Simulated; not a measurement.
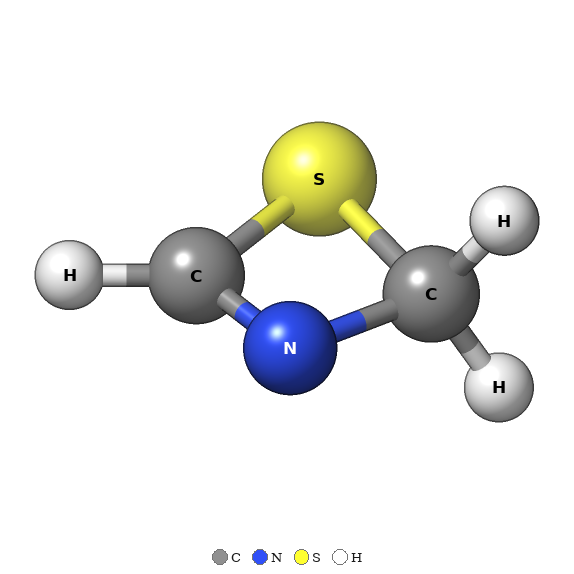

The geometry was computed by an optimisation with PBE0-D4/def2-TZVP. No frequency run is at hand to confirm it as a minimum. Properties computed with RKS B3LYP-D4/def2-TZVPP.

Estimate the dispersion correction.

Answer. −22.8 kJ/mol.

The B3LYP-D4/def2-TZVPP run behind this (7 atoms in its input) took 2.7 s of wall time on 2 threads of Arm Neoverse V1. The host was shared with other jobs. The program was a development build.
